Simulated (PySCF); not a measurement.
```xyz
16
charge 0, multiplicity 1
C    -2.5262   -0.0022   -0.6622
C    -1.4215   -0.0924    0.0865
C    -0.0305   -0.2058   -0.5400
C     0.8249   -0.9794    0.4923
C     1.7866    0.2055    0.5196
C     0.9245    1.0022   -0.4609
H    -2.5065   -0.0848   -1.7810
H    -3.4919   -0.0284   -0.3077
H    -1.5452   -0.1459    1.1880
H    -0.2099   -0.8285   -1.5373
H     1.0620   -1.9877    0.1602
H     0.2768   -1.1144    1.4579
H     2.7452    0.1176    0.1197
H     1.8231    0.5522    1.5268
H     1.3467    0.9877   -1.4021
H     0.4505    1.8816   -0.0912
```

Geometry: a frame of a GFN2-xTB molecular-dynamics simulation, not a minimum.

What structure does this define?

It has 16 atoms: 6 carbon and 10 hydrogen (C6H10). Its SMILES string is `C=CC1CCC1`. Independent rings (smallest set): 1 of 4 members. Among its groups: alkene. Coordination, clear cases only: 2 C trigonal planar.

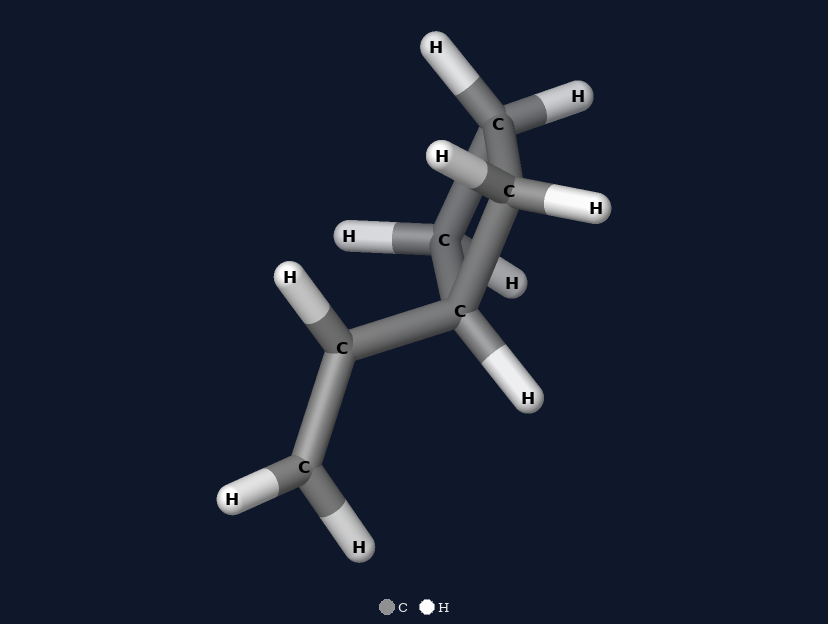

Run time: the PBE0/pcSseg-1 NMR shielding run behind this (16 atoms in its input) took 63 s on one thread (processor not recorded).
